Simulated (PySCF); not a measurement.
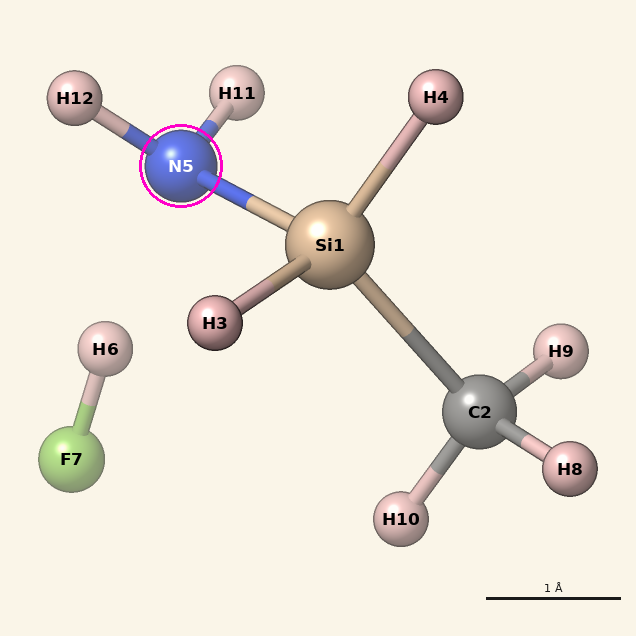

Orthographic view. Depth is shown by fading: the farther an atom, the more it takes the colour of the background. Computed geometry: PBE0-D4/def2-TZVP optimisation. No frequency run is at hand to confirm it as a minimum.

Name the neighbours of the circled atom.

The circled atom is N5; it is bonded to Si1, H11, H12.

Of Si1 and N5, which is nearer the viewer?

Si1; the bond to N5 points away from the viewer, so it looks shorter than its 1.76 Å.

Which atom is nearest the viewer?

H3, 1.9 Å in front of the mean position.

What is the shortest path along bonds from the circled atom to H9?

N5–Si1–C2–H9, 3 bonds; through space the two are 3.19 Å apart.

The PBE0-D4/def2-TZVP run behind this (12 atoms in its input) needed 6.6 min (wall time) on 4 threads of AMD EPYC 9R45. The host was shared with other jobs, which can slow a run.
